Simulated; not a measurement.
# Cl- + LiH (LiHCl−): an exchange reaction of three atoms

How does the energy of Cl- + LiH (the system Cl + HLi), charge −1 change over two coordinates at once? A grid of runs gives the map.

The runs use an electronic-structure code; RHF-MP2, frozen core/aug-cc-pVTZ.

## (1) The part Cl− alone

input.yaml

```yaml
crystal:
  periodic: [false, false, false]
  atoms:
    - { symbol: Cl, position_ang: [0.0, 0.0, 0.0] }
total_charge: -1
basis:
  gaussian: { orbitals: aug-cc-pVTZ }
hamiltonian:
  xc: hf
correlation:
  method: mp2
```

Run with:

```sh
dft run input.yaml --threads 1 --pin off --max-ram 2560MiB --backend cpu --events-out ev --progress --plain --runs-dir out
```

Log:

```text
Warning: RAYON_NUM_THREADS=1 ignored (pool sized by the plan → 1); use --threads N
Engine: dft, aarch64-unknown-linux-gnu
Functional definition: HF
  exchange = exact_x
  correlation = 0
281 factors; integrals over basis functions are off by at most 1.5e-4 eV
mean field evaluation 1: about -12505.3475 eV, gradient 1.2e1 eV
mean field evaluation 2: about -12505.3500 eV, gradient 1.2e1 eV
mean field evaluation 4: about -12505.6309 eV, gradient 2.1e-1 eV
mean field evaluation 8: about -12505.6315 eV, gradient 4.0e-4 eV
mean field -12505.63150859 eV, -459.5734813193 hartree, gradient 4.2e-6 eV, S^2 0.000000; 0 other end points of the search recorded, 0 dependent functions left out
5 core orbitals not correlated: weight in the atoms' cores, before any rotation towards them, 1.000 or more for the frozen orbitals, at most 0.000 for the correlated occupied ones
reference -12505.63150859 eV, -459.5734813193 hartree; 4, 4 occupied and 41, 41 virtual orbitals, 281 factors
second order -5.64117875 eV of doubles, -0.00000000 eV of singles
Total energy: -12511.27268734 eV, -459.7807908147 hartree
```

Run time: 0.17 s. Hardware: 1 thread of Arm Neoverse V1, shared host; peak memory 0.065 GiB.

## (2) Reference: LiH by itself

input.yaml

```yaml
crystal:
  periodic: [false, false, false]
  atoms:
    - { symbol: Li, position_ang: [0.0, 0.0, 0.0] }
    - { symbol: H, position_ang: [1.59, 0.0, 0.0] }
basis:
  gaussian: { orbitals: aug-cc-pVTZ }
hamiltonian:
  xc: hf
output:
  forces: true
correlation:
  method: mp2
relax:
  f_tol: 0.003
  max_steps: 120
```

Run with:

```sh
dft run input.yaml --threads 1 --pin off --max-ram 2560MiB --backend cpu --events-out ev --progress --plain --runs-dir out
```

Log, shortened:

```text
Warning: RAYON_NUM_THREADS=1 ignored (pool sized by the plan → 1); use --threads N
[...]
[... 1 set-up line as earlier in the session ...]
[...]
405 factors; integrals over basis functions are off by at most 4.2e-4 eV
[...]
mean field -217.33113853 eV, -7.9867720286 hartree, gradient 4.9e-7 eV, S^2 0.000000; 0 other end points of the search recorded, 0 dependent functions left out
reference -217.33113853 eV, -7.9867720286 hartree; 2, 2 occupied and 67, 67 virtual orbitals, 405 factors
second order -1.12776611 eV of doubles, -0.00000000 eV of singles
[...]
relax step   1: F+E_penalty+E_count = -218.45890464 eV  Δ(F+E_penalty+E_count) = +0.000e0 eV  max|allowed force component| = 2.471e-4 eV/Å  Δτ_max = 0.0000 Å  (36 SCF iters, accepted)
Total energy: -218.45890464 eV, -8.0282166687 hartree
Atom 0 at     0.000000     0.000000     0.000000 Å, force    -0.000247    -0.000000    -0.000000 eV/Å
Atom 1 at     1.590000     0.000000     0.000000 Å, force     0.000247     0.000000     0.000000 eV/Å
Dipole moment:    -1.234987    -0.000000    -0.000000 e Å
Checks for a lower state left out: cluster_reference
```

It took 0.45 s on 1 thread of Arm Neoverse V1, shared host; peak memory 0.093 GiB.

## (3) Plan of the scan

First coordinate, distance Cl1–Li2: 17 values from 1.840 to 4.240 Å. Second coordinate, distance Li2–H3: 17 values from 1.272 to 3.672 Å.

Nothing else is relaxed (the angle Cl1–Li2–H3 is fixed at 180 degrees). Energies count from Cl with charge -1 far from the relaxed LiH (each part in its own basis). Points are written as (first, second).

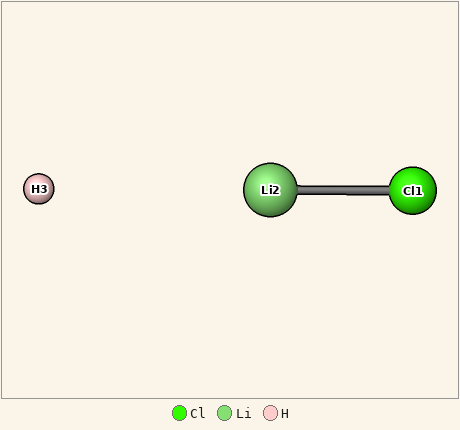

The geometry at (1.905 Å, 3.104 Å).

Of the runs on the grid, 3 are shown in the steps below; the others differ only in the two coordinates.

## (4) Point (1.905 Å, 3.104 Å)

input.yaml

```yaml
crystal:
  periodic: [false, false, false]
  atoms:
    - { symbol: Cl, position_ang: [-1.905, 0.0, 0.0] }
    - { symbol: Li, position_ang: [0.0, 0.0, 0.0] }
    - { symbol: H, position_ang: [3.104, 0.0, 0.0] }
total_charge: -1
basis:
  gaussian: { orbitals: aug-cc-pVTZ }
hamiltonian:
  xc: hf
output:
  forces: true
correlation:
  method: mp2
```

Run with:

```sh
dft run input.yaml --threads 1 --pin off --max-ram 2560MiB --backend cpu --events-out ev --progress --plain --runs-dir out
```

Log, shortened:

```text
Warning: RAYON_NUM_THREADS=1 ignored (pool sized by the plan → 1); use --threads N
[...]
[... 1 set-up line as earlier in the session ...]
[...]
624 factors; integrals over basis functions are off by at most 1.2e-3 eV
[...]
mean field -12723.82216327 eV, -467.5918399837 hartree, gradient 2.9e-6 eV, S^2 0.000000; 0 other end points of the search recorded, 0 dependent functions left out; unrestricted orbitals would lower it
[...]
5 core orbitals not correlated: weight in the atoms' cores, before any rotation towards them, 1.000 or more for the frozen orbitals, at most 0.000 for the correlated occupied ones
reference -12723.82216327 eV, -467.5918399837 hartree; 6, 6 occupied and 108, 108 virtual orbitals, 624 factors
second order -6.79532127 eV of doubles, -0.00000000 eV of singles
[...]
Total energy: -12730.61748454 eV, -467.8415634345 hartree
Atom 0 at    -1.905000     0.000000     0.000000 Å, force    -2.086622    -0.000000    -0.000000 eV/Å
Atom 1 at     0.000000     0.000000     0.000000 Å, force     2.799304     0.000000     0.000000 eV/Å
Atom 2 at     3.104000     0.000000     0.000000 Å, force    -0.712682    -0.000000    -0.000000 eV/Å
Dipole moment:    -2.580456    -0.000000     0.000000 e Å
```

It took 1.9 s on 1 thread of Arm Neoverse V1, shared host; peak memory 0.18 GiB.

Energy on the map's scale: −0.89 eV.

## (5) Point (2.236 Å, 1.668 Å)

input.yaml

```yaml
crystal:
  periodic: [false, false, false]
  atoms:
    - { symbol: Cl, position_ang: [-2.236, 0.0, 0.0] }
    - { symbol: Li, position_ang: [0.0, 0.0, 0.0] }
    - { symbol: H, position_ang: [1.668, 0.0, 0.0] }
total_charge: -1
basis:
  gaussian: { orbitals: aug-cc-pVTZ }
hamiltonian:
  xc: hf
output:
  forces: true
correlation:
  method: mp2
```

Run with:

```sh
dft run input.yaml --threads 1 --pin off --max-ram 2560MiB --backend cpu --events-out ev --progress --plain --runs-dir out
```

Log, shortened:

```text
Warning: RAYON_NUM_THREADS=1 ignored (pool sized by the plan → 1); use --threads N
[...]
[... 1 set-up line as earlier in the session ...]
[...]
622 factors; integrals over basis functions are off by at most 1.3e-3 eV
[...]
mean field -12725.07873677 eV, -467.6380182080 hartree, gradient 1.1e-6 eV, S^2 0.000000; 0 other end points of the search recorded, 0 dependent functions left out
5 core orbitals not correlated: weight in the atoms' cores, before any rotation towards them, 1.000 or more for the frozen orbitals, at most 0.000 for the correlated occupied ones
reference -12725.07873677 eV, -467.6380182080 hartree; 6, 6 occupied and 108, 108 virtual orbitals, 622 factors
second order -6.81604138 eV of doubles, -0.00000000 eV of singles
[...]
Total energy: -12731.89477815 eV, -467.8885031087 hartree
Atom 0 at    -2.236000     0.000000     0.000000 Å, force     0.211890     0.000000     0.000000 eV/Å
Atom 1 at     0.000000     0.000000     0.000000 Å, force    -0.363589    -0.000000    -0.000000 eV/Å
Atom 2 at     1.668000     0.000000     0.000000 Å, force     0.151699     0.000000    -0.000000 eV/Å
Dipole moment:    -1.266970     0.000000     0.000000 e Å
```

Wall time 1.9 s (1 thread of Arm Neoverse V1, shared host); peak memory 0.18 GiB.

Energy on the map's scale: −2.16 eV.

## (6) Point (4.240 Å, 3.672 Å)

input.yaml

```yaml
crystal:
  periodic: [false, false, false]
  atoms:
    - { symbol: Cl, position_ang: [-4.24, 0.0, 0.0] }
    - { symbol: Li, position_ang: [0.0, 0.0, 0.0] }
    - { symbol: H, position_ang: [3.672, 0.0, 0.0] }
total_charge: -1
basis:
  gaussian: { orbitals: aug-cc-pVTZ }
hamiltonian:
  xc: hf
output:
  forces: true
correlation:
  method: mp2
```

Run with:

```sh
dft run input.yaml --threads 1 --pin off --max-ram 2560MiB --backend cpu --events-out ev --progress --plain --runs-dir out
```

Log, shortened:

```text
Warning: RAYON_NUM_THREADS=1 ignored (pool sized by the plan → 1); use --threads N
[...]
[... 1 set-up line as earlier in the session ...]
[...]
623 factors; integrals over basis functions are off by at most 1.2e-3 eV
[...]
mean field -12721.59764862 eV, -467.5100905780 hartree, gradient 4.5e-6 eV, S^2 0.000000; 0 other end points of the search recorded, 0 dependent functions left out; unrestricted orbitals would lower it
[...]
5 core orbitals not correlated: weight in the atoms' cores, before any rotation towards them, 1.000 or more for the frozen orbitals, at most 0.000 for the correlated occupied ones
reference -12721.59764862 eV, -467.5100905780 hartree; 6, 6 occupied and 108, 108 virtual orbitals, 623 factors
second order -6.78886762 eV of doubles, -0.00000000 eV of singles
[...]
Total energy: -12728.38651623 eV, -467.7595768613 hartree
Atom 0 at    -4.240000     0.000000     0.000000 Å, force     0.581323     0.000000    -0.000000 eV/Å
Atom 1 at     0.000000     0.000000     0.000000 Å, force     0.254125    -0.000000     0.000000 eV/Å
Atom 2 at     3.672000     0.000000     0.000000 Å, force    -0.835448    -0.000000    -0.000000 eV/Å
Dipole moment:    -2.122760    -0.000000     0.000000 e Å
```

Wall time 1.9 s (1 thread of Arm Neoverse V1, shared host); peak memory 0.18 GiB.

That is 1.35 eV from the zero.

## (7) Energy over the grid

289 points were computed. Energies in eV, from Cl with charge -1 far from the relaxed LiH (each part in its own basis); the table lists every other line.

| distance Li2–H3 (Å) ↓, distance Cl1–Li2 (Å) → | 1.840 | 2.001 | 2.236 | 2.511 | 2.815 | 3.143 | 3.491 | 3.858 | 4.240 |
| --- | --- | --- | --- | --- | --- | --- | --- | --- | --- |
| 3.672 | −0.37 | −0.67 | −0.65 | −0.37 | 0.02 | 0.42 | 0.78 | 1.09 | 1.35 |
| 3.290 | −0.59 | −0.90 | −0.90 | −0.64 | −0.27 | 0.12 | 0.46 | 0.76 | 1.00 |
| 2.923 | −0.85 | −1.17 | −1.19 | −0.95 | −0.59 | −0.23 | 0.09 | 0.37 | 0.60 |
| 2.575 | −1.13 | −1.46 | −1.50 | −1.28 | −0.95 | −0.61 | −0.31 | −0.05 | 0.16 |
| 2.247 | −1.41 | −1.76 | −1.82 | −1.62 | −1.32 | −1.00 | −0.71 | −0.47 | −0.27 |
| 1.943 | −1.63 | −1.99 | −2.07 | −1.90 | −1.62 | −1.32 | −1.06 | −0.83 | −0.65 |
| 1.668 | −1.70 | −2.07 | −2.16 | −2.01 | −1.75 | −1.47 | −1.22 | −1.01 | −0.84 |
| 1.433 | −1.47 | −1.84 | −1.95 | −1.81 | −1.57 | −1.31 | −1.07 | −0.87 | −0.71 |
| 1.272 | −1.00 | −1.37 | −1.48 | −1.34 | −1.11 | −0.86 | −0.63 | −0.43 | −0.28 |

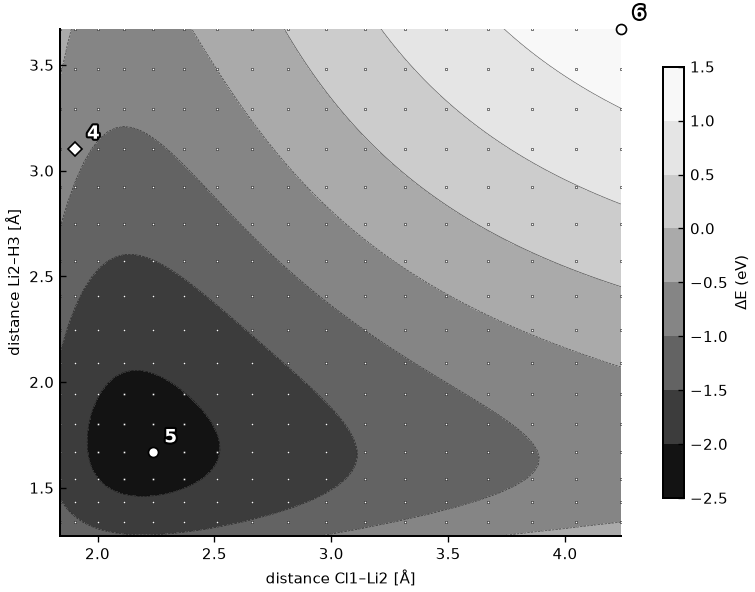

The map; numbers mark the steps of this session that print a point's run. The picture shows filled contours, dots at the grid points. Between grid points the surface is interpolated.

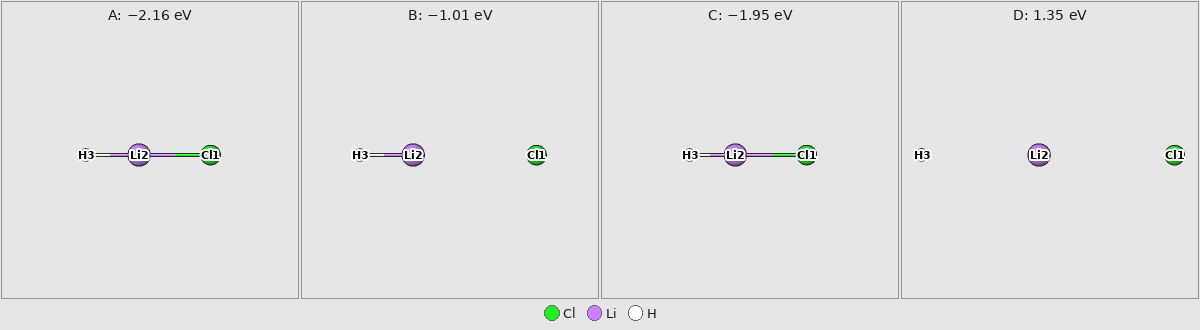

Structures on the grid, at one scale: A at (2.236 Å, 1.668 Å); B at (3.858 Å, 1.668 Å); C at (2.236 Å, 1.433 Å); D at (4.240 Å, 3.672 Å).

The largest force on an atom (eV/Å) at each point:

| distance Li2–H3 (Å) ↓, distance Cl1–Li2 (Å) → | 1.840 | 2.001 | 2.236 | 2.511 | 2.815 | 3.143 | 3.491 | 3.858 | 4.240 |
| --- | --- | --- | --- | --- | --- | --- | --- | --- | --- |
| 3.672 | 3.56 | 1.36 | 0.68 | 1.24 | 1.29 | 1.14 | 0.94 | 0.81 | 0.84 |
| 3.290 | 3.75 | 1.56 | 0.71 | 1.17 | 1.23 | 1.09 | 0.92 | 0.97 | 1.00 |
| 2.923 | 3.95 | 1.77 | 0.85 | 1.10 | 1.16 | 1.03 | 1.08 | 1.13 | 1.17 |
| 2.575 | 4.13 | 1.94 | 0.95 | 1.02 | 1.09 | 1.15 | 1.21 | 1.26 | 1.31 |
| 2.247 | 4.19 | 2.01 | 0.94 | 1.02 | 1.09 | 1.17 | 1.23 | 1.28 | 1.33 |
| 1.943 | 3.99 | 1.82 | 0.67 | 0.85 | 0.94 | 0.90 | 0.96 | 1.02 | 1.06 |
| 1.668 | 3.48 | 1.28 | 0.36 | 0.86 | 0.89 | 0.79 | 0.65 | 0.51 | 0.39 |
| 1.433 | 3.49 | 1.91 | 2.06 | 2.57 | 2.61 | 2.47 | 2.29 | 2.11 | 1.96 |
| 1.272 | 4.16 | 4.20 | 4.38 | 4.89 | 4.95 | 4.83 | 4.65 | 4.48 | 4.34 |

## (8) Outcome

```
                       quantity                                                                               value
                   lowest point                                                        (2.236 Å, 1.668 Å), −2.16 eV
         highest computed point                                        (4.240 Å, 3.672 Å), 3.51 eV above the lowest
largest force on an atom (eV/Å)  0.35 at (2.236 Å, 1.801 Å) to 4.95 at (2.659 Å, 1.272 Å); 0.36 at the lowest point
        time for the whole task                                                    8.8 min on 1 thread, shared host
```

What this shows: The lowest computed point is at (2.236 Å, 1.668 Å), −2.16 eV from Cl with charge -1 far from the relaxed LiH (each part in its own basis). No other kind of well shows on this grid. The highest computed point, (4.240 Å, 3.672 Å), lies 3.51 eV above the lowest. Round the minimum the two coordinates are nearly uncoupled. In part of the range the restricted solution is unstable, so energies in the stretched regions are not reliable (too high at mean-field level, often too low with perturbative triples).
